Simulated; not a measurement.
# K2Ru: one candidate of a structure search, part 2 of 3

Where does this trial cell of K2Ru go when cell and atoms are let free?

DFT PBE, scalar-relativistic, plane waves, PAW.

## Step 3: Rough relaxation on the coarse mesh

input.yaml

```yaml
crystal:
  lattice:
    - [4.327516, 0.0, 0.0]
    - [0.0, 4.327516, 0.0]
    - [0.0, 0.0, 15.0]
  atoms:
    - { symbol: K, position: [0.0, 0.5, 0.48165567] }
    - { symbol: K, position: [0.5, 0.0, 0.48165567] }
    - { symbol: Ru, position: [0.0, 0.0, 0.51834433] }
  periodic: [true, true, false]
basis:
  ecutwfc: 420
kpoints:
  mp_grid: { grid: [4, 4, 1] }
hamiltonian:
  xc: pbe
scf:
  occupations: { method: gaussian, width: 0.1 }
  lower_state_search: "off"
output:
  forces: true
  stress: true
  eigenvalues: true
relax:
  adjacent_minimum: "off"
  f_tol: 0.04
  max_steps: 70
  cell: { stress_2d_tol: 0.16 }
```

Command:

```
> dft run input.yaml --threads 1 --pin off --max-ram 2048MiB --backend cpu --events-out ev --progress --plain --runs-dir out
```

Log:

```text
Warning: crystal.periodic: the lattice vector that does not repeat stood 0.000° off the slab's normal, 15.000 Å along it as the deck builds it. The run solves the slab on a vector along the normal, 24.901 Å long, with every atom where it was (on the deck's vector they left 14.45 Å outside them, and the widest stretch free of ions among them is 0.55 Å). A fractional position that the run reports is one of the run's cell, which starts as this one, and not of the deck's: it goes into a deck with that cell's vectors. The slab on that cell runs as it stands in a deck that lists each atom with its symbol and moment, types crystal.periodic and leaves out crystal.checkpoint, crystal.saddle_side, crystal.structure_sha256, crystal.space_group, crystal.setting, crystal.reduce_to_primitive, crystal.supercell, crystal.defects and each atom's wyckoff. Where those keys changed the vectors of the plane, lay the indices of each lattice_plane and lattice_line anew on these rows. Along the normal they count this vector already. An outside_sphere can name other atoms there (type this run's as sites). In the order of the run's atom list the slab is: crystal.lattice: [[4.327516, 0.0, 0.0], [0.0, 4.327516, 0.0], [0.0, 0.0, 24.900659800000003]]; position: [0.0, 0.5, 0.29014632977717314]; position: [0.5, 0.0, 0.29014632977717314]; position: [0.0, 0.0, 0.31224734655424674];
Warning: RAYON_NUM_THREADS=1 ignored (pool sized by the plan → 1); use --threads N
crystal.periodic: the lattice vector that does not repeat stood 0.000° off the slab's normal, 15.000 Å along it as the deck builds it. The run solves the slab on a vector along the normal, 24.901 Å long, with every atom where it was (on the deck's vector they left 14.45 Å outside them, and the widest stretch free of ions among them is 0.55 Å). A fractional position that the run reports is one of the run's cell, which starts as this one, and not of the deck's: it goes into a deck with that cell's vectors. The slab on that cell runs as it stands in a deck that lists each atom with its symbol and moment, types crystal.periodic and leaves out crystal.checkpoint, crystal.saddle_side, crystal.structure_sha256, crystal.space_group, crystal.setting, crystal.reduce_to_primitive, crystal.supercell, crystal.defects and each atom's wyckoff. Where those keys changed the vectors of the plane, lay the indices of each lattice_plane and lattice_line anew on these rows. Along the normal they count this vector already. An outside_sphere can name other atoms there (type this run's as sites). In the order of the run's atom list the slab is: crystal.lattice: [[4.327516, 0.0, 0.0], [0.0, 4.327516, 0.0], [0.0, 0.0, 24.900659800000003]]; position: [0.0, 0.5, 0.29014632977717314]; position: [0.5, 0.0, 0.29014632977717314]; position: [0.0, 0.0, 0.31224734655424674];
Engine: dft, x86_64-unknown-linux-gnu
Pseudopotentials: kind: paw
Pseudopotential: K, paw, valence charge 9, recommended cutoff 420 eV (normal), K.paw
Pseudopotential: Ru, paw, valence charge 16, recommended cutoff 420 eV (normal), Ru.paw
Functional definition: PBE
  parameter kappa = 0.804
  parameter beta = 0.06672455060314922
  exchange = pbe_x(kappa = kappa, mu = beta*pi^2/3)
  correlation = pbe_c(beta = beta)
Crystal: 3 atoms, lattice volume = 466.324 Å³
Basis set: ecut = 420 eV, 9115 PW (Γ), exchange–correlation on 60×60×360 points (8 copies of the dense FFT grid, shifted against one another)
Bands: 21, of which v1, the nominal top of the filled ones, is band 17 counted from 1 (16 counted from 0)
Symmetry: 8 space group operations
Space group: P4mm (ITA 99), of the structure as read, at distance tolerance 7.8e-5 Å
k-points: 6 of 16
Non-local potential: K, projectors of the file, l = 0: 3, l = 1: 2, l = 2: 2
Non-local potential: Ru, projectors of the file, l = 0: 3, l = 1: 2, l = 2: 2, l = 3: 1
PAW form: soft (Blöchl's): semilocal exchange-correlation on the pseudo side does not see the compensation charge
PAW one-centre angular grid: K, 110 points (default); XC on 64 Gauss nodes
PAW one-centre angular grid: Ru, 590 points (default); XC on 64 Gauss nodes
Initial density: superposition of atomic densities (neutral atoms: chi_scale 0, normalization atom), corrected by the library's trained network
Initial wavefunctions: pseudopotential atomic-orbital guess
Functional: x = pbe(κ = 0.804, μ = 0.2195149727645171), c = pbe(β = 0.06672455060314922)
SCF iter   1: F=—  HF=-8945.084090 eV  |F-HF|=—  |Δ(HF+E_count)|=         —  Δρ=1.13e-2  dr2=9.26e-1  ethr=1.77e-3  ⟨swp⟩=14.3  Hψ=1104  notcnv=0
preconditioner: auto → LDOS  [insulator: Δε(μ)=0.115 eV  Ē_g=11.226 eV  σ=0.100 eV  W_gap=0.58  n_scr=40 (ndim 8)  ℏωp=8.1 eV  f_vac=0.789  D(μ)=5.11/eV (n_scr^D=10)  ε∞_Penn≈1.5  β→1.0]
SCF iter   2: F=—  HF=-8944.865482 eV  |F-HF|=—  |Δ(HF+E_count)|=   2.19e-1  Δρ=4.03e-3  dr2=1.07e-1  ethr=1.77e-3  ⟨swp⟩=4.5  Hψ=313  notcnv=0
SCF iter   3: F=—  HF=-8944.887392 eV  |F-HF|=—  |Δ(HF+E_count)|=   2.19e-2  Δρ=2.91e-3  dr2=8.23e-2  ethr=3.16e-4  ⟨swp⟩=3.5  Hψ=285  notcnv=0
SCF iter   4: F=—  HF=-8944.882695 eV  |F-HF|=—  |Δ(HF+E_count)|=   4.70e-3  Δρ=1.57e-3  dr2=2.38e-2  ethr=2.42e-4  ⟨swp⟩=2.0  Hψ=157  notcnv=0
SCF iter   5: F=—  HF=-8944.881145 eV  |F-HF|=—  |Δ(HF+E_count)|=   1.55e-3  Δρ=3.88e-4  dr2=1.68e-3  ethr=7.00e-5  ⟨swp⟩=2.3  Hψ=195  notcnv=0
SCF iter   6: F=—  HF=-8944.881344 eV  |F-HF|=—  |Δ(HF+E_count)|=   1.99e-4  Δρ=1.21e-4  dr2=8.99e-5  ethr=4.94e-6  ⟨swp⟩=3.2  Hψ=235  notcnv=0
SCF iter   7: F=—  HF=-8944.881392 eV  |F-HF|=—  |Δ(HF+E_count)|=   4.82e-5  Δρ=9.95e-5  dr2=8.15e-5  ethr=2.64e-7  ⟨swp⟩=3.5  Hψ=279  notcnv=0
SCF iter   8: F=—  HF=-8944.881400 eV  |F-HF|=—  |Δ(HF+E_count)|=   7.19e-6  Δρ=6.94e-5  dr2=4.27e-5  ethr=2.40e-7  ⟨swp⟩=1.3  Hψ=128  notcnv=0
SCF iter   9: F=—  HF=-8944.881402 eV  |F-HF|=—  |Δ(HF+E_count)|=   2.26e-6  Δρ=3.09e-5  dr2=8.14e-6  ethr=1.26e-7  ⟨swp⟩=1.8  Hψ=146  notcnv=0
SCF iter  10: F=—  HF=-8944.881403 eV  |F-HF|=—  |Δ(HF+E_count)|=   6.93e-7  Δρ=3.57e-6  dr2=1.51e-7  ethr=2.39e-8  ⟨swp⟩=2.8  Hψ=186  notcnv=0
SCF iter  11: F=-8944.881403 eV  HF=-8944.881403 eV  |F-HF|=2.01e-8  |Δ(HF+E_count)|=   3.96e-7  Δρ=3.61e-6  dr2=8.59e-8  ethr=2.94e-10  ⟨swp⟩=11.8  Hψ=842  notcnv=0
SCF 1 converged in 11 iterations: F = -8944.881403 eV  dr2 = 8.59e-8
relax step   1: F+E_penalty+E_count = -8944.88140301 eV  Δ(F+E_penalty+E_count) = +0.000e0 eV  max|allowed force component| = 1.466e0 eV/Å  Δτ_max = 0.0000 Å  P = +13.146 N/m  Ω = 466.324 Å³  fix = [c, alpha, beta]  reactions: c +0.000 N/m  (11 SCF iters, dr2 threshold 1.00e-7 eV, accepted)
Crystal: 3 atoms, lattice volume = 513.199 Å³
Basis set: ecut = 420 eV, 10019 PW (Γ), exchange–correlation on 60×60×360 points (8 copies of the dense FFT grid, shifted against one another)
Initial density: handed on by an earlier stage of this run
Initial wavefunctions: those handed on with the density
iter 1 solved again at ethr=2.41e-3 eV; its pass at ethr=3.10e-3 eV (dr2=8.20e-1 eV) is discarded
SCF iter   1: F=—  HF=-8946.200404 eV  |F-HF|=—  |Δ(HF+E_count)|=         —  Δρ=8.58e-3  dr2=8.17e-1  ethr=2.41e-3  ⟨swp⟩=1.2  Hψ=951  notcnv=0
preconditioner: auto → LDOS  [insulator: Δε(μ)=0.154 eV  Ē_g=10.290 eV  σ=0.100 eV  W_gap=0.72  n_scr=48 (ndim 8)  ℏωp=7.7 eV  f_vac=0.792  D(μ)=3.28/eV (n_scr^D=8)  ε∞_Penn≈1.6  β→1.0]
SCF iter   2: F=—  HF=-8946.106662 eV  |F-HF|=—  |Δ(HF+E_count)|=   9.37e-2  Δρ=6.29e-3  dr2=2.16e-1  ethr=2.40e-3  ⟨swp⟩=3.0  Hψ=214  notcnv=0
SCF iter   3: F=—  HF=-8946.100956 eV  |F-HF|=—  |Δ(HF+E_count)|=   5.71e-3  Δρ=1.68e-3  dr2=2.29e-2  ethr=6.34e-4  ⟨swp⟩=3.0  Hψ=249  notcnv=0
SCF iter   4: F=—  HF=-8946.101539 eV  |F-HF|=—  |Δ(HF+E_count)|=   5.82e-4  Δρ=4.54e-4  dr2=2.68e-3  ethr=6.74e-5  ⟨swp⟩=2.0  Hψ=170  notcnv=0
SCF iter   5: F=—  HF=-8946.101866 eV  |F-HF|=—  |Δ(HF+E_count)|=   3.28e-4  Δρ=1.73e-4  dr2=2.67e-4  ethr=7.87e-6  ⟨swp⟩=2.7  Hψ=188  notcnv=0
SCF iter   6: F=—  HF=-8946.101764 eV  |F-HF|=—  |Δ(HF+E_count)|=   1.03e-4  Δρ=4.97e-5  dr2=2.57e-5  ethr=7.86e-7  ⟨swp⟩=3.3  Hψ=224  notcnv=0
SCF iter   7: F=—  HF=-8946.101777 eV  |F-HF|=—  |Δ(HF+E_count)|=   1.38e-5  Δρ=2.59e-5  dr2=4.31e-6  ethr=7.56e-8  ⟨swp⟩=3.0  Hψ=238  notcnv=0
SCF iter   8: F=—  HF=-8946.101780 eV  |F-HF|=—  |Δ(HF+E_count)|=   2.38e-6  Δρ=8.42e-6  dr2=7.99e-7  ethr=1.27e-8  ⟨swp⟩=2.3  Hψ=199  notcnv=0
SCF iter   9: F=-8946.101781 eV  HF=-8946.101781 eV  |F-HF|=2.20e-8  |Δ(HF+E_count)|=   1.23e-6  Δρ=4.50e-6  dr2=2.08e-7  ethr=8.82e-10  ⟨swp⟩=10.8  Hψ=716  notcnv=0
SCF 2 converged in 9 iterations: F = -8946.101781 eV  dr2 = 2.08e-7
relax step   2: F+E_penalty+E_count = -8946.10178111 eV  Δ(F+E_penalty+E_count) = -1.220e0 eV  max|allowed force component| = 5.961e-1 eV/Å  Δτ_max = 0.0020 Å  P = +8.151 N/m  Ω = 513.199 Å³  energy of the carried Pulay correction = -9.335e-4 eV  fix = [c, alpha, beta]  reactions: c +0.000 N/m  (9 SCF iters, dr2 threshold 3.00e-7 eV, accepted)
Crystal: 3 atoms, lattice volume = 562.119 Å³
Basis set: ecut = 420 eV, 10931 PW (Γ), exchange–correlation on 60×60×360 points (8 copies of the dense FFT grid, shifted against one another)
iter 1 solved again at ethr=1.84e-3 eV; its pass at ethr=3.10e-3 eV (dr2=6.25e-1 eV) is discarded
SCF iter   1: F=—  HF=-8946.973460 eV  |F-HF|=—  |Δ(HF+E_count)|=         —  Δρ=6.77e-3  dr2=6.24e-1  ethr=1.84e-3  ⟨swp⟩=1.5  Hψ=924  notcnv=0
preconditioner: auto → LDOS  [metal: Δε(μ)=0.046 eV  Ē_g=10.100 eV  σ=0.100 eV  W_gap=0.26  n_scr=48 (ndim 8)  ℏωp=7.3 eV  f_vac=0.794  D(μ)=6.98/eV (n_scr^D=30)  β→1.0]
SCF iter   2: F=—  HF=-8946.884787 eV  |F-HF|=—  |Δ(HF+E_count)|=   8.87e-2  Δρ=3.78e-3  dr2=9.53e-2  ethr=1.84e-3  ⟨swp⟩=3.3  Hψ=234  notcnv=0
SCF iter   3: F=—  HF=-8946.892348 eV  |F-HF|=—  |Δ(HF+E_count)|=   7.56e-3  Δρ=2.84e-3  dr2=7.67e-2  ethr=2.80e-4  ⟨swp⟩=2.5  Hψ=242  notcnv=0
SCF iter   4: F=—  HF=-8946.889149 eV  |F-HF|=—  |Δ(HF+E_count)|=   3.20e-3  Δρ=1.33e-3  dr2=1.92e-2  ethr=2.26e-4  ⟨swp⟩=2.2  Hψ=196  notcnv=0
SCF iter   5: F=—  HF=-8946.888873 eV  |F-HF|=—  |Δ(HF+E_count)|=   2.76e-4  Δρ=4.04e-4  dr2=1.57e-3  ethr=5.65e-5  ⟨swp⟩=2.2  Hψ=170  notcnv=0
SCF iter   6: F=—  HF=-8946.889093 eV  |F-HF|=—  |Δ(HF+E_count)|=   2.20e-4  Δρ=1.75e-4  dr2=1.79e-4  ethr=4.62e-6  ⟨swp⟩=2.8  Hψ=209  notcnv=0
SCF iter   7: F=—  HF=-8946.889083 eV  |F-HF|=—  |Δ(HF+E_count)|=   9.81e-6  Δρ=4.77e-5  dr2=2.82e-5  ethr=5.26e-7  ⟨swp⟩=3.2  Hψ=240  notcnv=0
SCF iter   8: F=—  HF=-8946.889104 eV  |F-HF|=—  |Δ(HF+E_count)|=   2.09e-5  Δρ=1.75e-5  dr2=2.99e-6  ethr=8.30e-8  ⟨swp⟩=2.3  Hψ=183  notcnv=0
SCF iter   9: F=—  HF=-8946.889109 eV  |F-HF|=—  |Δ(HF+E_count)|=   5.04e-6  Δρ=8.43e-6  dr2=6.03e-7  ethr=8.78e-9  ⟨swp⟩=3.5  Hψ=244  notcnv=0
SCF iter  10: F=-8946.889110 eV  HF=-8946.889110 eV  |F-HF|=1.24e-7  |Δ(HF+E_count)|=   9.79e-7  Δρ=2.10e-6  dr2=2.30e-8  ethr=8.82e-10  ⟨swp⟩=10.3  Hψ=661  notcnv=0
SCF 3 converged in 10 iterations: F = -8946.889110 eV  dr2 = 2.30e-8
relax step   3: F+E_penalty+E_count = -8946.88910996 eV  Δ(F+E_penalty+E_count) = -7.873e-1 eV  max|allowed force component| = 2.177e-1 eV/Å  Δτ_max = 0.0311 Å  P = +5.221 N/m  Ω = 562.119 Å³  energy of the carried Pulay correction = -1.817e-3 eV  fix = [c, alpha, beta]  reactions: c +0.000 N/m  (10 SCF iters, dr2 threshold 3.00e-7 eV, accepted)
[... from here on, the SCF cycles and remarks between the steps are left out ...]
relax step   4: F+E_penalty+E_count = -8947.41265958 eV  Δ(F+E_penalty+E_count) = -5.235e-1 eV  max|allowed force component| = 1.337e-1 eV/Å  Δτ_max = 0.0611 Å  P = +3.235 N/m  Ω = 613.633 Å³  energy of the carried Pulay correction = -2.663e-3 eV  fix = [c, alpha, beta]  reactions: c +0.000 N/m  (9 SCF iters, dr2 threshold 3.00e-7 eV, accepted)
relax step   5: F+E_penalty+E_count = -8947.72554036 eV  Δ(F+E_penalty+E_count) = -3.129e-1 eV  max|allowed force component| = 9.512e-3 eV/Å  Δτ_max = 0.0101 Å  P = +1.512 N/m  Ω = 666.882 Å³  energy of the carried Pulay correction = -3.458e-3 eV  fix = [c, alpha, beta]  reactions: c +0.000 N/m  (10 SCF iters, dr2 threshold 3.00e-7 eV, accepted)
relax step   6: F+E_penalty+E_count = -8947.83214515 eV  Δ(F+E_penalty+E_count) = -1.066e-1 eV  max|allowed force component| = 1.054e-2 eV/Å  Δτ_max = 0.1720 Å  P = +0.015 N/m  Ω = 722.014 Å³  energy of the carried Pulay correction = -4.208e-3 eV  fix = [c, alpha, beta]  reactions: c +0.000 N/m  (10 SCF iters, dr2 threshold 3.00e-7 eV, accepted)
relax step   7: F+E_penalty+E_count = -8948.09721773 eV  Δ(F+E_penalty+E_count) = -2.651e-1 eV  max|allowed force component| = 1.614e-2 eV/Å  Δτ_max = 0.0000 Å  P = +1.748 N/m  Ω = 722.014 Å³  fix = [c, alpha, beta]  reactions: c +0.000 N/m  stress off target by 1.75e0 N/m on what of the cell is left free  SCF on the basis re-selected at this cell (its energy is not comparable with the rows above)  (10 SCF iters)
relax step   8: F+E_penalty+E_count = -8948.29238035 eV  Δ(F+E_penalty+E_count) = -1.952e-1 eV  max|allowed force component| = 6.704e-2 eV/Å  Δτ_max = 0.1548 Å  P = +1.028 N/m  Ω = 778.424 Å³  energy of the carried Pulay correction = -7.773e-4 eV  fix = [c, alpha, beta]  reactions: c +0.000 N/m  (10 SCF iters, dr2 threshold 3.00e-7 eV, accepted)
relax step   9: F+E_penalty+E_count = -8948.40592794 eV  Δ(F+E_penalty+E_count) = -1.135e-1 eV  max|allowed force component| = 2.453e-2 eV/Å  Δτ_max = 0.0460 Å  P = +0.446 N/m  Ω = 839.839 Å³  energy of the carried Pulay correction = -1.886e-3 eV  fix = [c, alpha, beta]  reactions: c +0.000 N/m  (9 SCF iters, dr2 threshold 3.00e-7 eV, accepted)
relax step  10: F+E_penalty+E_count = -8948.43888749 eV  Δ(F+E_penalty+E_count) = -3.296e-2 eV  max|allowed force component| = 2.517e-4 eV/Å  Δτ_max = 0.0184 Å  P = +0.024 N/m  Ω = 899.677 Å³  energy of the carried Pulay correction = -2.843e-3 eV  fix = [c, alpha, beta]  reactions: c +0.000 N/m  (9 SCF iters, dr2 threshold 3.00e-7 eV, accepted)
Basis set: ecut = 420 eV, 17511 PW (Γ), exchange–correlation on 90×90×360 points (8 copies of the dense FFT grid, shifted against one another)
iter 1 solved again at ethr=4.64e-7 eV; its pass at ethr=3.10e-3 eV (dr2=1.58e-4 eV) is discarded
SCF iter   1: F=—  HF=-8948.435003 eV  |F-HF|=—  |Δ(HF+E_count)|=         —  Δρ=2.57e-4  dr2=1.01e-4  ethr=4.64e-7  ⟨swp⟩=5.5  Hψ=1253  notcnv=0
preconditioner: auto → LDOS  [metal: Δε(μ)=0.017 eV  Ē_g=1.798 eV  σ=0.100 eV  W_gap=0.10  n_scr=68 (ndim 8)  ℏωp=3.9 eV  f_vac=0.796  D(μ)=17.30/eV (n_scr^D=102)  β→1.0]
SCF iter   2: F=—  HF=-8948.448482 eV  |F-HF|=—  |Δ(HF+E_count)|=   1.35e-2  Δρ=1.92e-4  dr2=1.31e-4  ethr=2.97e-7  ⟨swp⟩=3.0  Hψ=277  notcnv=0
SCF iter   3: F=—  HF=-8948.448230 eV  |F-HF|=—  |Δ(HF+E_count)|=   2.52e-4  Δρ=6.29e-5  dr2=2.33e-5  ethr=2.97e-7  ⟨swp⟩=2.5  Hψ=198  notcnv=0
SCF iter   4: F=—  HF=-8948.448289 eV  |F-HF|=—  |Δ(HF+E_count)|=   5.91e-5  Δρ=3.95e-5  dr2=7.34e-6  ethr=6.86e-8  ⟨swp⟩=2.5  Hψ=158  notcnv=0
SCF iter   5: F=—  HF=-8948.448449 eV  |F-HF|=—  |Δ(HF+E_count)|=   1.60e-4  Δρ=1.26e-5  dr2=1.05e-6  ethr=2.16e-8  ⟨swp⟩=2.0  Hψ=166  notcnv=0
SCF iter   6: F=—  HF=-8948.448398 eV  |F-HF|=—  |Δ(HF+E_count)|=   5.06e-5  Δρ=2.21e-6  dr2=6.24e-8  ethr=3.10e-9  ⟨swp⟩=2.8  Hψ=207  notcnv=0
SCF iter   7: F=—  HF=-8948.448399 eV  |F-HF|=—  |Δ(HF+E_count)|=   6.00e-7  Δρ=1.07e-6  dr2=1.82e-8  ethr=1.84e-10  ⟨swp⟩=2.0  Hψ=187  notcnv=0
SCF iter   8: F=—  HF=-8948.448399 eV  |F-HF|=—  |Δ(HF+E_count)|=   3.28e-8  Δρ=4.87e-7  dr2=4.89e-9  ethr=5.34e-11  ⟨swp⟩=2.0  Hψ=143  notcnv=0
SCF iter   9: F=—  HF=-8948.448399 eV  |F-HF|=—  |Δ(HF+E_count)|=   4.14e-9  Δρ=2.92e-7  dr2=1.63e-9  ethr=1.44e-11  ⟨swp⟩=1.7  Hψ=134  notcnv=0
SCF iter  10: F=-8948.448399 eV  HF=-8948.448399 eV  |F-HF|=1.29e-9  |Δ(HF+E_count)|=   5.78e-9  Δρ=6.03e-8  dr2=2.38e-11  ethr=1.00e-12  ⟨swp⟩=7.3  Hψ=671  notcnv=0
SCF 11 converged in 10 iterations: F = -8948.448399 eV  dr2 = 2.38e-11
relax step  11: F+E_penalty+E_count = -8948.44839909 eV  Δ(F+E_penalty+E_count) = -9.512e-3 eV  max|allowed force component| = 2.393e-4 eV/Å  Δτ_max = 0.0000 Å  P = +0.106 N/m  Ω = 899.677 Å³  fix = [c, alpha, beta]  reactions: c +0.000 N/m  stress off target by 1.06e-1 N/m on what of the cell is left free  SCF on the basis re-selected at this cell (its energy is not comparable with the rows above)  (10 SCF iters)
basis re-selected at this cell: Δ(F+E_penalty+E_count) = -9.512e-3 eV, ΔP = +0.082 N/m vs the last step (what re-selecting the basis moved, of the pressure what is left beyond the Pulay correction that the steps carried, after the strain that the cell walked since its last selection, with what the two solves' SCF thresholds leave and, on support functions, any second-order correction that the steps lacked; it is no measure of the basis error at this ecutwfc). The dense FFT grid was sized anew with the basis: this SCF ran on 45×45×180 points, the steps before it on 36×36×180, so part of this shift can come from that change (see relax.cell in the input reference). This SCF's stress stands 1.06e-1 N/m from its target on what of the cell is left free (relax.cell.stress_2d_tol is 1.60e-1 N/m) and its largest allowed force component is 2.39e-4 eV/Å (relax.f_tol is 4.00e-2 eV/Å): within both
SCF converged after 10 iterations
Free energy (F): -8948.448399 eV
Harris-Foulkes:  -8948.448399 eV  (|F-HF|=1.29e-9)
Internal energy: -8948.361947 eV  (E = F + TS)
E sigma→0 (E₀):  -8948.405173 eV
Entropy (-TS):   -0.086452 eV (-28.817 meV/atom)
Fermi energy:    -3.102570 eV
--- Per-component energies (eV) ---
  E_band       = -795.633612
  E_kinetic    = 1026.439475
  E_local      = -20295.008473  (includes V_loc(G=0)·N_el)
  E_nonlocal   = 376.705868
  E_hartree    = 9471.715181
  E_xc         = -456.212616
  E_vxc        = -562.427667  (∫ρ·V_xc dr)
  E_paw        = -5027.783779  (= ΣΔE_a)
  E_vpaw       = -284.773261  (= ΣTr[D̂ρ^β])
  E_aug_tail   = -0.000187  (compensation charges beyond the density's cutoff)
  E_ewald      = 5955.782585
  E_smearing   = -0.086452  (= −TS)
  E_closure    = -0.000000  (closes the sum)
  Σ components = -8948.448399   (vs F -8948.448399, Δ=0.00e0)
--- Forces (eV/Å), atoms counted from 1 ---
  atom   1  K     -0.00000000     0.00000000     0.00011921
  atom   2  K      0.00000000     0.00000000     0.00011921
  atom   3  Ru     0.00000000     0.00000000    -0.00023974
  max |Σ_I F_I| component: 1.33e-6 eV/Å
--- 2D stress c σ (N/m, compression-positive) ---
        0.106036      -0.000000       0.000000
       -0.000000       0.106036      -0.000000
        0.000000      -0.000000       0.000000
  P = ½ c Tr σ = 0.1060 N/m
--- Band table (eV; the first three rows and the last of 6) ---
  k-point 0: bands = ["-73.7509", "-43.8739", "-43.8126", "-43.8126", "-34.2929", "-34.2824", "-17.8758", "-17.8758", "-17.8225", "-17.8011", "-17.7384", "-17.7384", "-4.6046", "-3.5483", "-3.5373", "-3.2840", "-3.2840", "-3.1770", "-1.7425 (-1.7425°)", "-1.2879", "-0.3559"]
  k-point 1: bands = ["-73.7509", "-43.8739", "-43.8127", "-43.8126", "-34.2908", "-34.2833", "-17.8703", "-17.8683", "-17.8196", "-17.8044", "-17.7631", "-17.7467", "-4.3167", "-3.4875", "-3.4089", "-3.2754", "-3.2376", "-3.1376", "-1.7182 (-1.7182°)", "-1.5514", "-0.1878"]
  k-point 2: bands = ["-73.7509", "-43.8739", "-43.8129", "-43.8126", "-34.2876", "-34.2854", "-17.8607", "-17.8596", "-17.8128", "-17.8116", "-17.7919", "-17.7563", "-3.9810", "-3.4232", "-3.2667", "-3.1899", "-3.1463", "-2.9713", "-2.5308", "-1.2055", "-0.3587"]
  k-point 5: bands = ["-73.7509", "-43.8739", "-43.8129", "-43.8129", "-34.2854", "-34.2854", "-17.9181", "-17.8503", "-17.8127", "-17.8127", "-17.8045", "-17.7321", "-3.3529", "-3.1587", "-3.1587", "-3.0897", "-2.9548", "-2.9012", "-1.8362", "-1.8362", "-0.9904"]
  ° read free of the cell's end (the report's vacuum.weakly_bound_levels)
--- Relaxed structure (9 steps of the walk, 9 accepted, 2 SCFs on fresh bases) ---
  F+E_penalty+E_count = -8948.44839909 eV   max|allowed force component| = 2.393e-4 eV/Å   (the final SCF, on the basis selected at the relaxed cell)
  cell:  # Å, volume = 899.6769 Å³
    - [6.010877330626668, -2.5794533015327535e-33, -2.509933409025707e-128]
    - [-2.5794533015327535e-33, 6.010877330626668, 0.0]
    - [-1.444223382162039e-127, 0.0, 24.900659800000003]
  atoms:
    - { symbol: K, position: [3.7828640095822874e-34, 0.49999999999999994, 0.297509577158002] }
    - { symbol: K, position: [0.49999999999999994, 4.276423536147513e-50, 0.297509577158002] }
    - { symbol: Ru, position: [-7.621358372246668e-34, -6.588873714519077e-83, 0.2975208517925891] }
```

It took 2.3 min on 1 thread of Intel Xeon Platinum 8259CL at 2.50GHz (Skylake/Cascade Lake), shared host; peak memory 0.82 GiB.

The steps of the relaxation:

| step | energy from step 1 (eV/cell) | largest force component (eV/Å) | area (Å²) |
| --- | --- | --- | --- |
| 1 | 0.0000 | 1.4662 | 18.727 |
| 2 | -1.2204 | 0.5961 | 20.610 |
| 3 | -2.0077 | 0.2177 | 22.574 |
| 4 | -2.5313 | 0.1337 | 24.643 |
| 5 | -2.8441 | 0.0095 | 26.782 |
| 6 | -2.9507 | 0.0105 | 28.996 |
| 7 | -3.2158 | 0.0161 | 28.996 |
| 8 | -3.4110 | 0.0670 | 31.261 |
| 9 | -3.5245 | 0.0245 | 33.728 |
| 10 | -3.5575 | 0.0003 | 36.131 |
| 11 | -3.5670 | 0.0002 | 36.131 |

Step 1 is the start. The plane-wave basis is chosen anew at steps 7, 11, where the geometry repeats and the energy can jump. The program itself set the box along c to 24.9 Å, to cut off the images.

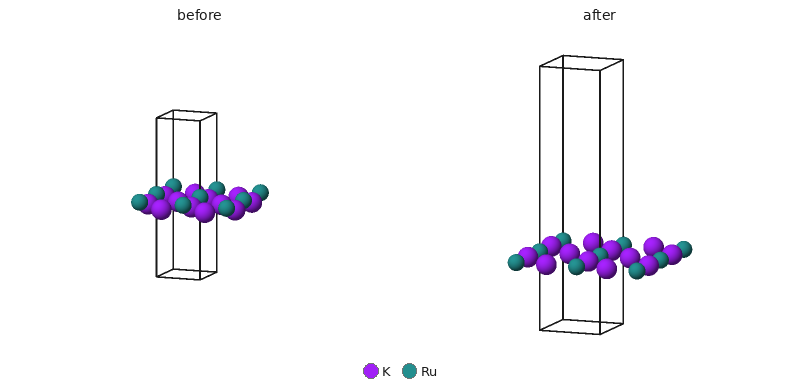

The sheet before (left) and after (right) the relaxation, at one scale.

|  | before | after |
| --- | --- | --- |
| a (Å) | 4.328 | 6.011 |
| b (Å) | 4.328 | 6.011 |
| γ (°) | 90.0 | 90.0 |
| area (Å²/atom) | 6.24 | 12.04 |
| thickness between outermost nuclei (Å) | 0.55 | 0.00 |
| shortest distance (Å) | 2.233 | 3.005 |
| layer group | p4mm (No. 55) | p4/mmm (No. 61) |

(Continued in part 3 of 3.)
